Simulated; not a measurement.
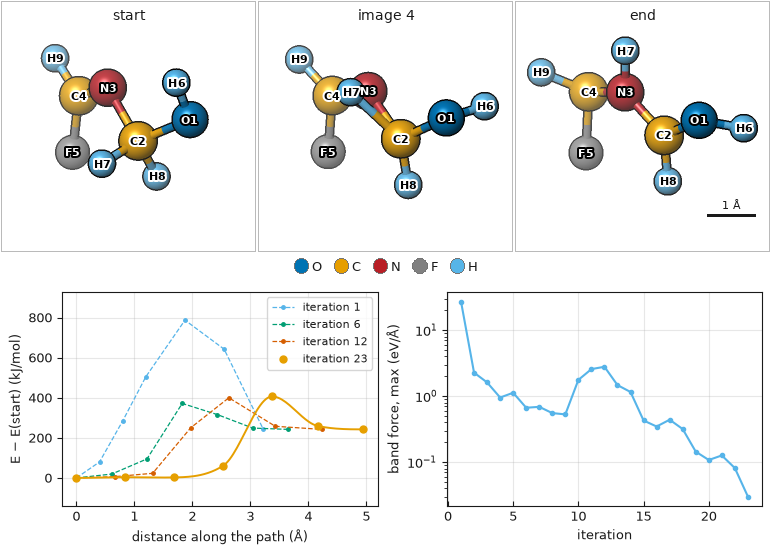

A nudged-elastic-band calculation for C2H4FNO. Images are numbered from 0 (start) to 6 (end). The plot follows the band through its iterations. Style: ball-and-stick. Shown from a free direction.

Method: RKS BHLYP-D4/6-31G*. Set-up: 5 movable images; climbing image; force threshold 0.05 eV/Å; iteration limit 60; starting path through a guess of the saddle point.

Q: Did the band converge, and can the barrier be trusted?

A: The run is converged, with reservations. The band converged in 23 iterations. The largest component of the band force went from 27 to 0.03 eV/Å. The climbing image converged on the top of the path. Its vibrational analysis gives one imaginary mode (1726i cm⁻¹), as a transition state must have. The first iteration put the highest image at 786.8 kJ/mol. The highest point, image 4, lies 406.2 kJ/mol above the start and 164.1 kJ/mol above the end; the end is at +242.1 kJ/mol relative to the start.

Wall-clock times: BHLYP-D4/6-31G* vibrational analysis, 49 s; BHLYP-D4/6-31G* path search (9 atoms), 3.3 min. They ran on 2 threads of Intel Xeon Platinum 8488C (Sapphire Rapids). The times give a sense of scale, and aren't a controlled comparison. The hosts were shared, and the program was a development build.
